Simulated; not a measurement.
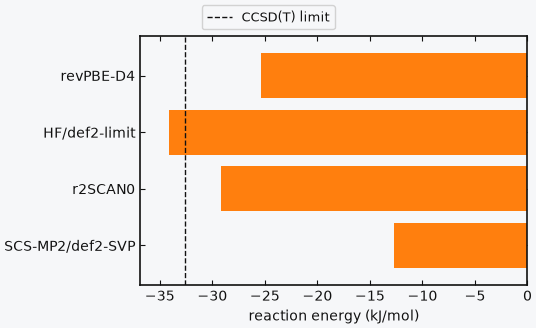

Electronic reaction energy of BHF₂ (FBF) + Si₃NH₆F (F[Si]N([SiH3])[SiH3]) [singlet] → BSi₂NH₇F (FBN([SiH3])[SiH3]) + SiF₂ (F[Si]F) [singlet] (SMILES in brackets) at several levels (functionals in def2-TZVPP unless a basis is named), isolated molecules at PBE0-D4 triple-zeta geometries, minima by their frequencies, no zero-point or thermal terms. The line is frozen-core CCSD(T) at the basis limit (MP2 extrapolated from triple and quadruple zeta, plus CCSD(T) less MP2 in a smaller set). No dispersion term is added to r2SCAN0. The distance of SCS-MP2/def2-SVP to the limit includes basis error.

Question: Which level comes closest to the line (CCSD(T) limit), and which misses most?

Answer: Closest HF/def2-limit (−34.1 kJ/mol), against −32.6 kJ/mol; farthest SCS-MP2/def2-SVP (−12.7 kJ/mol).

Question: Give the values.

Answer:
```tsv
level	kJ/mol	less CCSD(T) limit
revPBE-D4	−25.4	7.2
HF/def2-limit	−34.1	−1.5
r2SCAN0	−29.2	3.4
SCS-MP2/def2-SVP	−12.7	19.9
CCSD(T) limit	−32.6	0.0
```

Caveats: one conformer of each flexible molecule.
